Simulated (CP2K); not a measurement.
# The N K edge of formylacetonitrile in the gas phase

Formylacetonitrile (C₃H₃NO) as a free molecule: its N 1s excitations, computed by linear-response time-dependent DFT in CP2K (PBE with 45 % exact exchange, aug-cc-pVDZ basis) at a relaxed geometry; the core level is corrected by the GW2X method. Each line is drawn as a Gaussian of 0.4 eV full width. The dashed line marks the ionisation threshold.

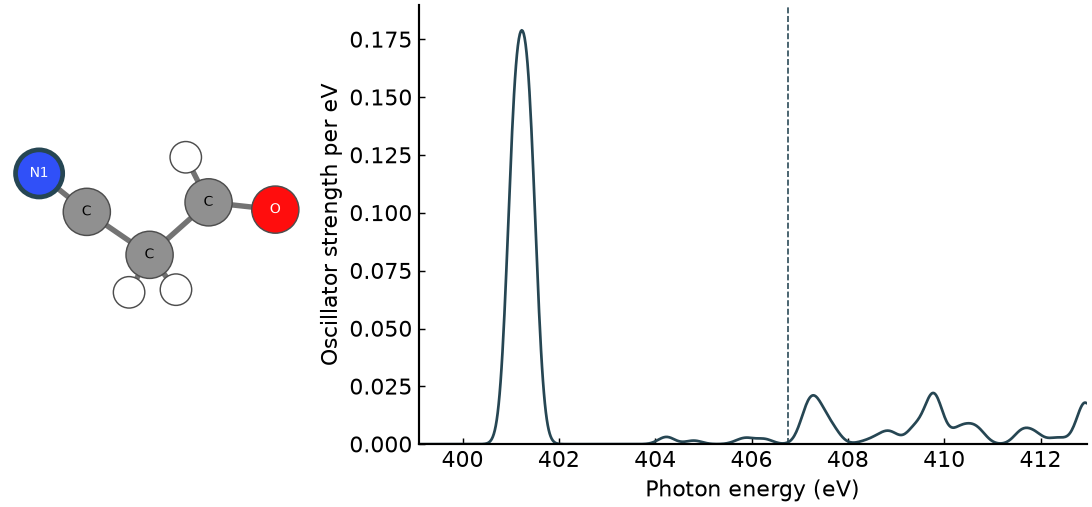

The first maximum lies at 401.2 eV, 5.5 eV below the threshold at 406.7 eV. N 1s lines computed in this way usually lie within about 1 eV of measured ones; vibrations are left out. Past the threshold the finite basis replaces the continuum by separate lines, which shouldn't be read one by one.

Cost of the run (CP2K, core-level spectrum, PBEh(45%), all-electron, C3H3NO, 8 atoms, basis aug-cc-pVDZ): 15 s of wall time on 2 threads of Arm Neoverse V1, shared host.
